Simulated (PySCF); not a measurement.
**H2NO (SMILES N[O]): NEVPT2(3,3)/STO-3G**

Aim: the energy change on altering one bond length of H2NO at NEVPT2(3,3)/STO-3G, from 2 runs. The job is set up through a Python script.

The results are computed with PySCF 2.14.0.

12 further runs of the same task are left out: 3 that didn't finish, 9 set aside as unsound or not needed.

**1. The system as given**

H2NO has 4 atoms, charge 0, and is taken as a doublet. SMILES: `N[O]`. Geometry: relaxed at GFN2-xTB.

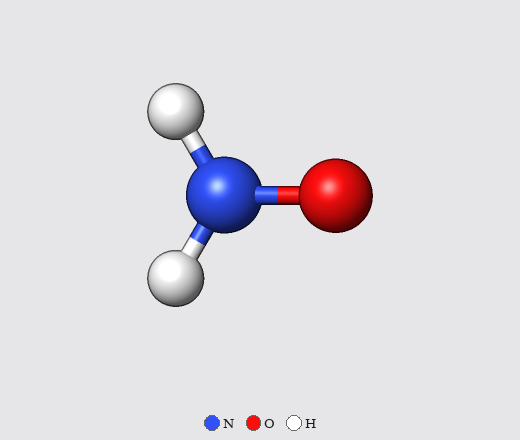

Viewed from a chosen angle; nitrogen blue, oxygen red, hydrogen white.

**2. The energy at NEVPT2(3,3)/STO-3G**

job.py

```python
# N[O]
import numpy
from pyscf import gto, scf, mp, mcscf, mrpt

system = gto.Mole()
system.atom = '''
N   -0.015110   0.041110  -0.107550
O    0.804330   0.357230   0.819800
H   -0.968410   0.390510  -0.050090
H    0.179190  -0.788850  -0.662160
'''
system.spin = 1
system.max_memory = 1860
system.charge = 0
system.verbose = 3
system.basis = 'sto-3g'
system.build()

calc0 = scf.ROHF(system)
calc0.conv_tol = 1e-10
calc0.kernel()
if not calc0.converged:
    calc0 = calc0.newton().run(calc0.mo_coeff, calc0.mo_occ)

pt = mp.MP2(scf.addons.convert_to_uhf(calc0)).run()
noons, natorbs = mcscf.addons.make_natural_orbitals(pt)
print('natural occupations', numpy.round(noons[:40], 4))
cas = mcscf.CASSCF(calc0, 3, 3)
cas.fix_spin_(ss=0.75)
cas.natorb = True
cas.kernel(natorbs)
e_pt2 = mrpt.NEVPT(cas).kernel()
etot = cas.e_tot + e_pt2
print('E(%s) = %.9f' % ('NEVPT2', etot))
```

The run is started by

```bash
$ OMP_NUM_THREADS=1 python job.py
```

The log of the run:

```text
converged SCF energy = -128.673503724919
E(UMP2) = -128.737946490445  E_corr = -0.0644427655255205
E(SCS-UMP2) = -128.74204701727  E_corr = -0.0685432923501327
natural occupations [2.     2.     1.999  1.9976 1.9932 1.9911 1.9884 1.9827 1.0063 0.0187
 0.0117 0.0114]
CASSCF energy = -128.692199073949
CASCI E = -128.692199073949  E(CI) = -3.73094028448668  S^2 = 0.7500000
Sr    (-1)',   E = -0.00003932528079
Si    (+1)',   E = -0.01059253170641
Sijrs (0)  ,   E = -0.02240004633121
Sijr  (+1) ,   E = -0.00465340954036
Srsi  (-1) ,   E = -0.00188340199197
Srs   (-2) ,   E = -0.00023688908162
Sij   (+2) ,   E = -0.00221925089195
Sir   (0)' ,   E = -0.00742775036718
Nevpt2 Energy = -0.049452605191478
E(NEVPT2) = -128.741651679
```

Run time: 1.2 s. Hardware: 1 thread of Arm Neoverse V1, shared host; peak memory 0.12 GiB.

**3. The distorted shape**

input.xyz

```xyz
4

N     -0.364841     1.534999     0.890722
O      0.454599     1.851119     1.818072
H     -1.318141     1.884399     0.948182
H      0.179190    -0.788850    -0.662160
```

input.py

```python
import numpy
from pyscf import gto, scf, mp, mcscf, mrpt

system = gto.M(
    atom='input.xyz',
    verbose=3,
    max_memory=1860,
    basis='sto-3g',
    spin=1,
)

calc0 = system.ROHF()
calc0.conv_tol = 1e-10
calc0.kernel()
if not calc0.converged:
    calc0 = calc0.newton().run(calc0.mo_coeff, calc0.mo_occ)

pt = mp.MP2(scf.addons.convert_to_uhf(calc0)).run()
noons, natorbs = mcscf.addons.make_natural_orbitals(pt)
print('natural occupations', numpy.round(noons[:40], 4))
cas = mcscf.CASSCF(calc0, 3, 3)
cas.fix_spin_(ss=0.75)
cas.natorb = True
cas.kernel(natorbs)
e_pt2 = mrpt.NEVPT(cas).kernel()
e_final = cas.e_tot + e_pt2
print(f'total energy: {e_final:.8f} hartree')
```

The run is started by

```bash
$ OMP_NUM_THREADS=1 python input.py
```

The log of the run:

```text
converged SCF energy = -128.514072614197
E(UMP2) = -128.649245819287  E_corr = -0.135173205090751
E(SCS-UMP2) = -128.654149035804  E_corr = -0.140076421607216
natural occupations [2.     2.     1.9976 1.9971 1.9936 1.9887 1.9652 1.9122 1.     0.0939
 0.037  0.0147]
CASSCF energy = -128.592196828478
CASCI E = -128.592196828478  E(CI) = -2.36086157519634  S^2 = 0.7500000
Sr    (-1)',   E = -0.00000294047341
Si    (+1)',   E = -0.00002418997510
Sijrs (0)  ,   E = -0.03267847407939
Sijr  (+1) ,   E = -0.00004625040596
Srsi  (-1) ,   E = -0.00000921109670
Srs   (-2) ,   E = -0.00013551909597
Sij   (+2) ,   E = -0.00209701075974
Sir   (0)' ,   E = -0.02698730089992
Nevpt2 Energy = -0.061980896786181
total energy: -128.65417773 hartree
```

Wall time 0.89 s (1 thread of Arm Neoverse V1, shared host); peak memory 0.12 GiB.

**4. Outcome**

At NEVPT2(3,3)/STO-3G:

```
                                                         quantity          value
                                        first shape: total energy  -128.74165 Eh
                first shape: dipole moment (Hartree–Fock density)         1.82 D
                                    distorted shape: total energy  -128.65418 Eh
            distorted shape: dipole moment (Hartree–Fock density)         1.65 D
energy change with the N1–H4 bond stretched from 1.017 to 2.847 Å       2.380 eV
```

**Reading.** With the N1–H4 bond stretched from 1.017 to 2.847 Å the energy rises by 2.38 eV (230 kJ/mol). The first shape isn't relaxed at this level, so the change isn't measured from a minimum. The minimal basis adds a large error of its own. Mulliken charges (first shape) of the mean-field density run from -0.31 on N1 to +0.19 on H3.
